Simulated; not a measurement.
# Electrostatic potential of H/Li(100)

A slab of H/Li(100) between vacuum on both sides (PBE, 9 × 9 k-points in the plane). The curve is the electrostatic potential energy of an electron, averaged over planes parallel to the surface; zero is the Fermi level.

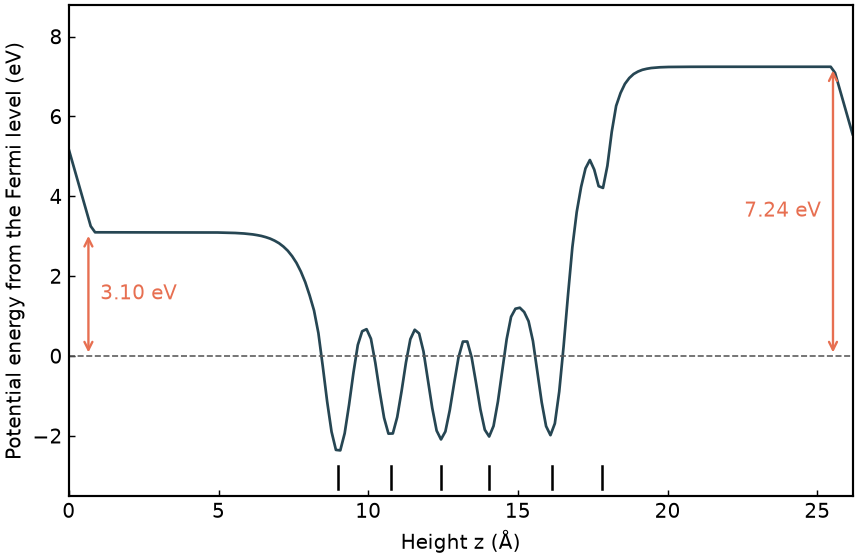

Away from the slab the potential is flat, and its height above the Fermi level is the work function: 7.24 eV on the upper face and 3.10 eV on the lower one. The difference of 4.14 eV is the step that the slab's dipole makes between its two sides. The kink at the cell's edge is the counter-step of the dipole correction. The ticks at the foot mark the six atomic layers, the adsorbate among them, 8.8 Å from the first to the last. There is one H atom to 12.2 Å² of surface. H sits on the upper face alone, on top of metal atoms; whether it would rather sit elsewhere isn't told here. The lower face is bare. Near the atoms the curve depends on how their cores are smoothed; only its flat parts count here. With so few layers the work function can still change by about a tenth of an eV as the slab grows.

Values given without a source come from calculations.

Run time: 70 s on 4 threads of Arm Neoverse N1, shared host (relaxation of atoms, PBE, Li5H, 6 atoms, k-mesh 9×9×1, cutoff 420 eV).
